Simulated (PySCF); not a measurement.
```xyz
17
charge 0, multiplicity 1
C     3.1342    0.8748   -0.2244
O     2.2646   -0.2050    0.0769
C     0.9755   -0.0080   -0.1963
O     0.5241    0.9909   -0.6818
C     0.1705   -1.2345    0.1809
O    -1.1985   -1.0182   -0.0279
C    -1.7930   -0.1964    0.8644
C    -3.1983    0.1135    0.4567
O    -1.2294    0.2186    1.8397
H     3.0886    1.1274   -1.2938
H     2.8586    1.7672    0.3564
H     4.1429    0.5428    0.0459
H     0.4696   -2.0738   -0.4625
H     0.3912   -1.4927    1.2279
H    -3.1622    0.8673   -0.3449
H    -3.7491    0.5220    1.3111
H    -3.6971   -0.7775    0.0537
```

Work out the structure from the coordinates.

The molecule is C5H8O4. SMILES: `COC(=O)COC(C)=O`. It has no ring. Among its groups: ester. This geometry has C1 symmetry. Coordination: 3 C tetrahedral; 2 O bent; 2 C trigonal planar.

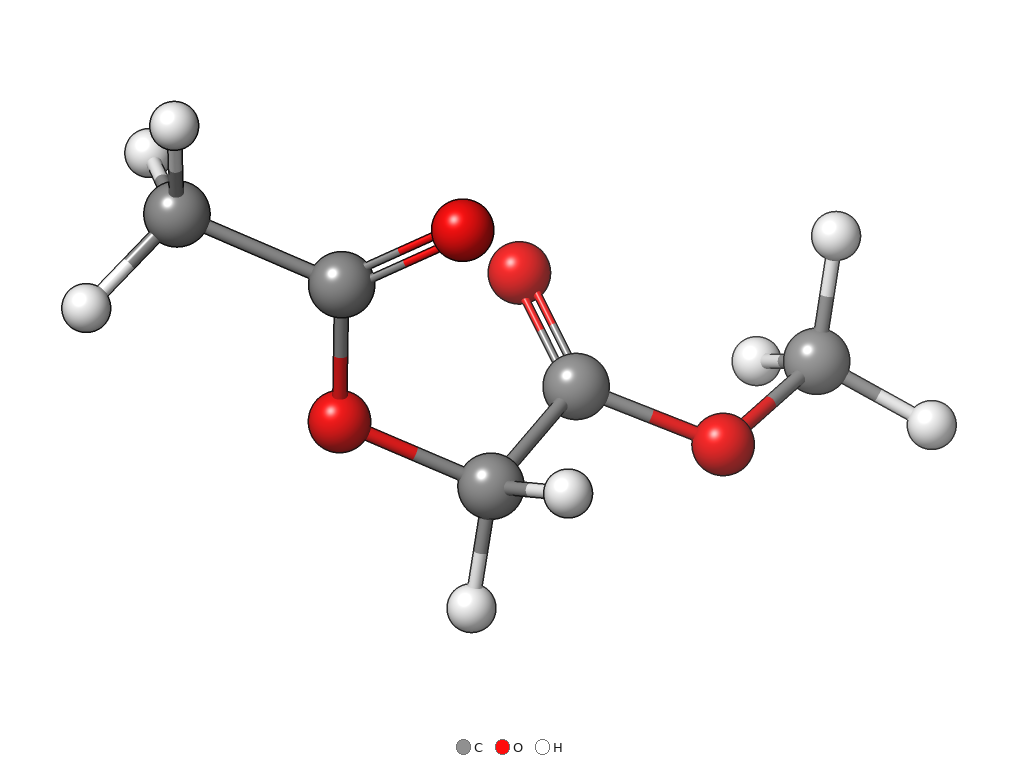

The picture comes from a calculation with PySCF.

Run time: the mPW1PW91/pcSseg-1 NMR shielding run behind this (17 atoms in its input) took 36 s of wall time on one thread (processor not recorded).
